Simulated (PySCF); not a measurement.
Run report: BH3O2, frequency calculation

- system: BH3O2
- method: RKS PBE0-D4/def2-TZVP, density fitting (PySCF 2.14.0)

The geometry comes from this level: PBE0-D4/def2-TZVP.

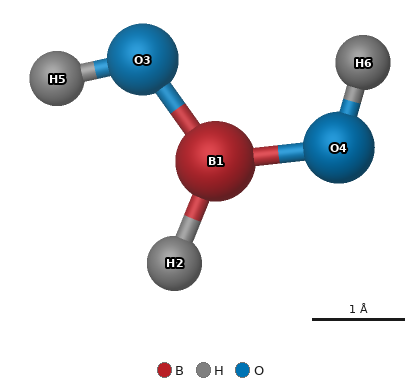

*The input geometry (ball-and-stick view, seen on its broad side; atoms are numbered from 1 in the order of the input).*

## Input file
```python
import json, numpy as np
from pyscf import gto, scf, dft, mp, cc
EV, BOHR = 27.211386245988, 0.529177210903
mol = gto.M(atom="""
B 0.806591 0.387617 0.009049
H 0.837045 0.558661 1.194324
O 0.454599 1.377129 -0.860532
O 1.134211 -0.833630 -0.473740
H 0.240486 2.203584 -0.425072
H 1.079553 -0.873345 -1.433971
""", basis="def2-tzvp", charge=0, spin=0, max_memory=8670, verbose=0)
def mean_field(mol, dm=None):
    mf = dft.RKS(mol, xc="pbe0").density_fit()
    mf.conv_tol = 1e-9; mf.grids.level = 4
    mf.kernel(dm0=dm)
    if not mf.converged: mf = mf.newton().run(mf.mo_coeff, mf.mo_occ)
    assert mf.converged
    return mf
def d4(mol):
    from pyscf.dispersion.dftd4 import DFTD4Dispersion
    real = gto.M(atom=[(mol.atom_pure_symbol(i), mol.atom_coord(i)) for i in range(6)], unit='B', charge=mol.charge, spin=None, basis='def2-svp', verbose=0)
    r = DFTD4Dispersion(real, xc="pbe0", atm=True).get_dispersion(grad=True); return r["energy"], r["gradient"]
def energy_and_gradient(mol, dm=None):
    mf = mean_field(mol, dm); e, g = d4(mol)
    return mf, (mf.e_tot + e) * EV, (mf.nuc_grad_method().kernel()[:6] + g) * EV / BOHR
out = {}
from pyscf.hessian import thermo
mf = mean_field(mol); n = mol.natm; h = mf.Hessian().kernel(); x0 = mol.atom_coords()
for i in range(n):
    for a in range(3):
        g = []
        for s in (1, -1):
            x = x0.copy(); x[i, a] += s * 0.005; g.append(d4(mol.set_geom_(x, unit='B', inplace=False))[1])
        h[i, :, a, :] += (g[0] - g[1]) / 0.01
for i in range(n): h[i, i] -= h[i].sum(0)  # translational sum rule: the analytic Hessian lacks the grid's response
w = thermo.harmonic_analysis(mol, h, imaginary_freq=False)['freq_wavenumber']; r = w[w > 0] * 1.239842e-4; T = [298.15, 498.15, 698.15, 898.15]
print("Vibrations: " + " ".join(f"{a:.2f}" for a in w) + f" cm⁻¹, zero-point energy {r.sum() / 2:.6f} eV")
A = [r.sum() / 2 + 8.617333e-5 * t * np.log(1 - np.exp(-r / 8.617333e-5 / t)).sum() for t in T]
out.update(energy=(mf.e_tot + d4(mol)[0]) * EV, converged=True, hessian=(h.transpose(0, 2, 1, 3).reshape(3 * n, -1) * EV / BOHR**2).round(5).tolist(), temperatures=T, free_energy=A)
out['s2'] = mf.spin_square()[0]; out['nelec'] = mol.nelec
print(f"Total energy {out['energy']:.6f} eV, <S^2> {out['s2']:.4f}")
json.dump(out, open("out.json", "w"), default=float)
```

Machine: 4 threads of Arm Neoverse V1, 23 GiB of memory available, shared host.

Launched with:
```bash
OMP_NUM_THREADS=4 python run.py
```

## The program's output
```
Vibrations: 475.89 530.68 635.64 927.04 965.39 1007.91 1112.70 1248.34 1466.38 2623.04 3854.70 3916.07 cm⁻¹, zero-point energy 1.163205 eV
Total energy -4818.706567 eV, <S^2> 0.0000
```

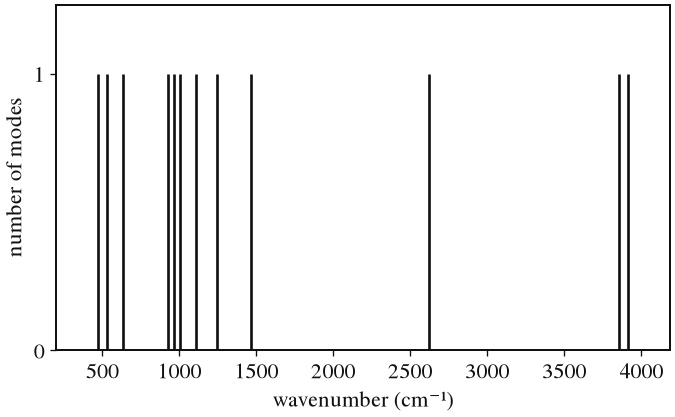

*Harmonic vibrational wavenumbers from the force constants; neighbouring modes closer than 16 cm⁻¹ are counted in one stick.*

12 modes from 476 to 3916 cm⁻¹, none imaginary.

## Summary

```csv
quantity,value
outcome,converged
total energy,−4818.7066 eV
wall time,55 s (CPU time 3.3 min)
peak memory,1.4 GiB
```
